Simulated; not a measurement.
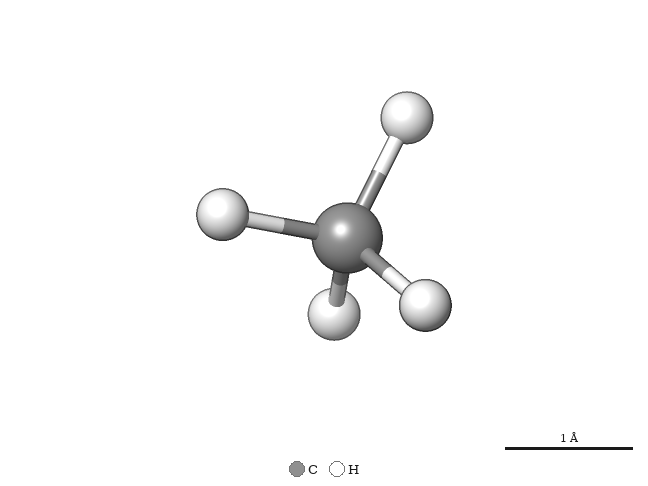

Ball-and-stick drawing of a structure.

**Which formula does it have?**

CH4, 5 atoms: 1 carbon and 4 hydrogen.

**How many bonds of each kind are drawn?**

4 C–H. Sticks follow a distance rule.

**How many atoms are distinct by symmetry?**

2: 1 C, 4 H.

More results for the same structure follow; atom numbers are the same in all pictures, views and colours differ. Computed geometry: PBE0-D4/def2-TZVP optimisation.

Geometry

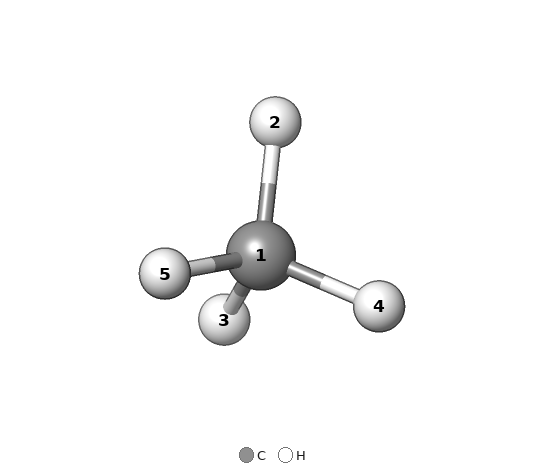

The atoms are numbered.

Give the bond lengths.

```json
{"bond": "C1–H2", "length (Å)": "1.090"}
{"bond": "C1–H3", "length (Å)": "1.090"}
{"bond": "C1–H4", "length (Å)": "1.090"}
{"bond": "C1–H5", "length (Å)": "1.090"}
```

Thermal motion

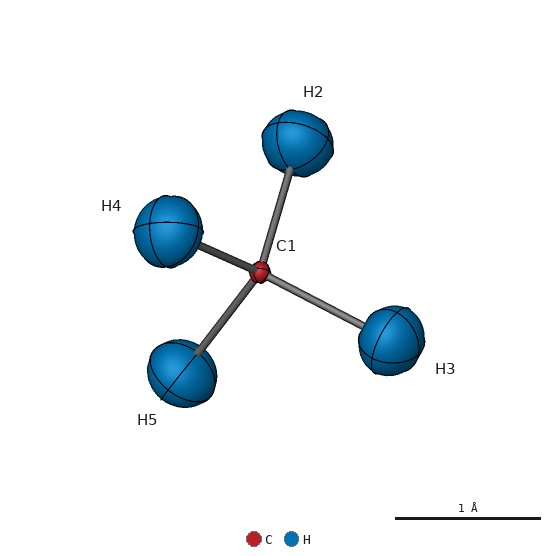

Displacement ellipsoids at the 50 % level, enlarged 2 times, from the internal vibrations of the free molecule (harmonic, no overall translation or rotation; no half-axis is drawn under 0.075 Å). Vibrations computed with RKS PBE0-D4/def2-TZVP. Temperature: 298 K.

Give the displacement parameters, one line for each set of equivalent atoms.

```csv
atom,U_eq (Å²),rms amplitudes (Å)
C1,0.00021,"0.014, 0.014, 0.014"
"H2, H3, H4, H5",0.0061,"0.071, 0.082, 0.082"
```

Vibrations

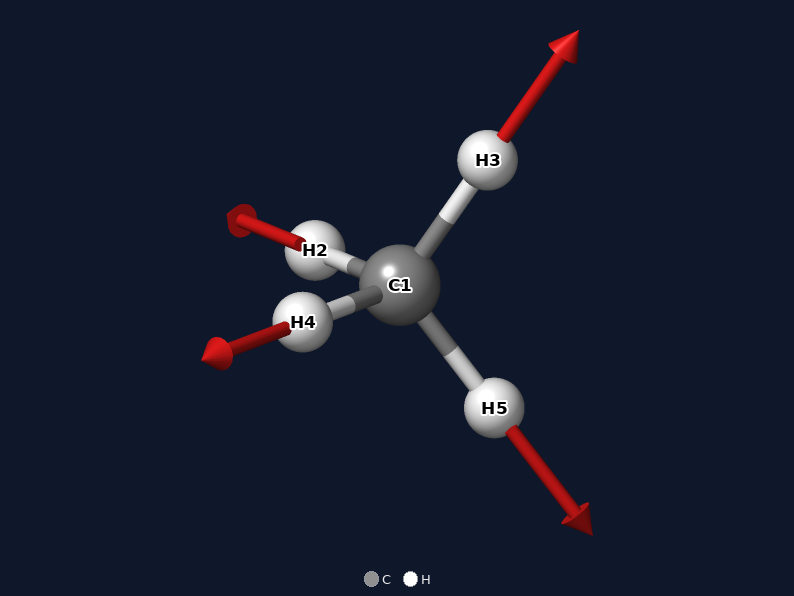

The arrows show one normal mode. Harmonic vibrations computed with RKS PBE0-D4/def2-TZVP at a stationary point of the same level.

**What kind of motion is it?**

Mostly in-phase stretching of 4 C–H bonds.

**At what wavenumber does it lie?**

3047 cm⁻¹; it is mode 6 of 9 counted from the lowest.

Charges

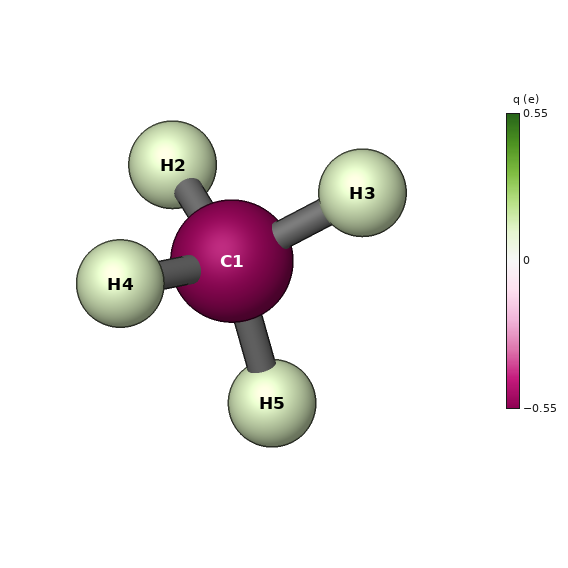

Atoms are coloured by their Mulliken charges. Method: RKS PBE0-D4/def2-TZVP.

Give the Mulliken charges atom by atom.

```json
{"atom": "C1", "value (e)": "−0.53"}
{"atom": "H2", "value (e)": "0.13"}
{"atom": "H3", "value (e)": "0.13"}
{"atom": "H4", "value (e)": "0.13"}
{"atom": "H5", "value (e)": "0.13"}
```

Mulliken values depend strongly on the basis set and can even reverse the polarity of a bond.

Wall-clock times with 5 atoms in the input: PBE0-D4/def2-TZVP relaxation, 0.55 s; PBE0-D4/def2-TZVP vibrational analysis, 1.8 s. They ran on 8 threads of Arm Neoverse V1. Launch command: `dft run in.yaml --threads 8 --pin off --events-out ev --progress --plain --max-ram 19148MiB`. This isn't a like-for-like benchmark. The hosts were shared, and the program was a development build.
